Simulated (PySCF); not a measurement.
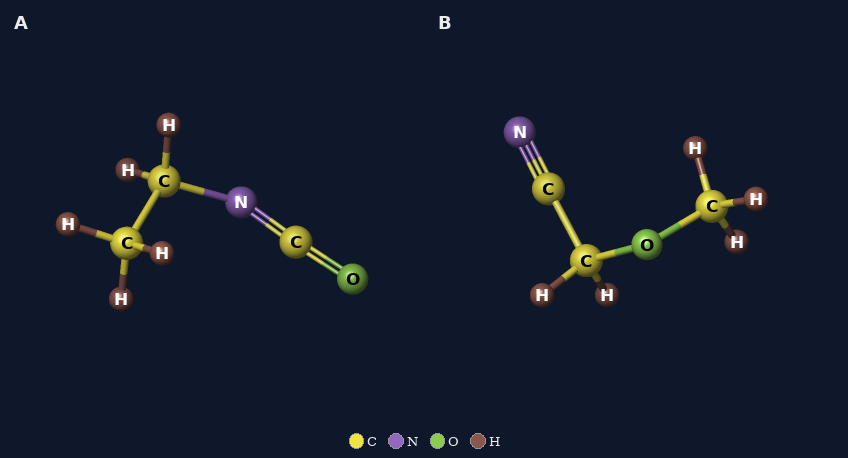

2 stationary structures of one formula. Geometries: PBE0-D3(BJ)/def2-TZVP. Electronic energies: PBE0/pcSseg-2 (PySCF 2.14.0), without zero-point energy. No frequency run is at hand to confirm each as a minimum. Each is one conformer, not always the lowest.

> Are they conformers, stereoisomers or constitutional isomers?

They are constitutional isomers of C3H5NO: A `CCN=C=O`, B `COCC#N`.

> Rank them by energy, lowest first.

A is lowest; B lies 31.2 kcal/mol above it.

Timing: of two timed runs behind this (PBE0/pcSseg-2 NMR shielding; inputs of 10 atoms), the shorter took 20 s of wall time and the longer 26 s, on one thread of Arm Neoverse V1 or Intel Xeon 6975P-C. The hosts were shared with other jobs.
